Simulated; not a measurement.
# WSeS and WTeS side by side

WSeS and WTeS in single layers of one structure, both computed with PBEsol and spin–orbit coupling. They differ in one element alone, Se and Te, which stand in one column of the periodic table. Each panel has its zero at its own valence-band top.

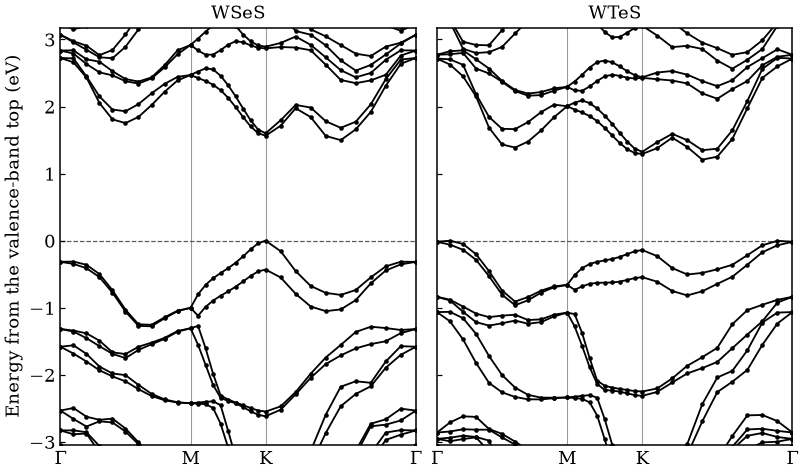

| compound | a (Å) | gap on the path (eV) | kind | valence top | conduction bottom |
| --- | --- | --- | --- | --- | --- |
| WSeS | 3.21 | 1.50 | indirect | K | between K and Γ (about 50 % of the way from K) |
| WTeS | 3.32 | 1.21 | indirect | between Γ and M (about 10 % of the way from Γ) | between K and Γ (about 40 % of the way from K) |

From WSeS to WTeS the gap falls, from 1.50 to 1.21 eV. Both gaps are indirect on this path. Spin–orbit coupling is included.

What the underlying runs cost (SCF and bands, PBEsol, spin-orbit, 3 atoms, k-mesh 9×9×1, cutoff 420 eV), on shared hosts:

| formula | hardware | wall time |
| --- | --- | --- |
| WSeS | 8 threads of AMD EPYC 9B14 (Zen 4) | 9.1 s |
| TeWS | 4 threads of Arm Neoverse V2 | 25 s |
